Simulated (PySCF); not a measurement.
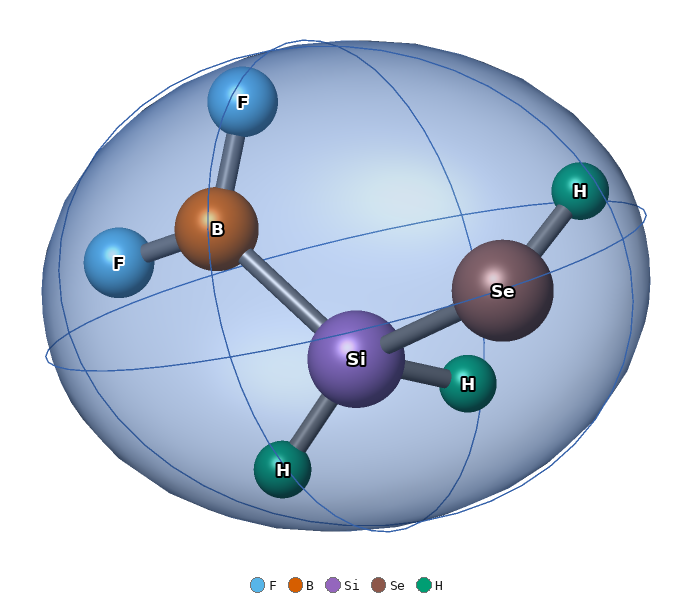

The ellipsoid shows the static dipole polarisability: its half-axes are proportional to the principal values. Geometry: a frame of a GFN2-xTB molecular-dynamics simulation, not a minimum. Computed with PBE0/def2-SVPD (PySCF 2.14.0).

Give the principal values, the mean and the anisotropy.

Answer. Principal values 58.0, 67.4, 93.9 bohr³; mean 73.1 bohr³ (10.83 Å³); anisotropy 32.2 bohr³, so the longest axis is 1.62 times the shortest.

Cost: the TDDFT PBE0/def2-SVPD run behind this (8 atoms in its input) took 31 s on one thread (processor not recorded).
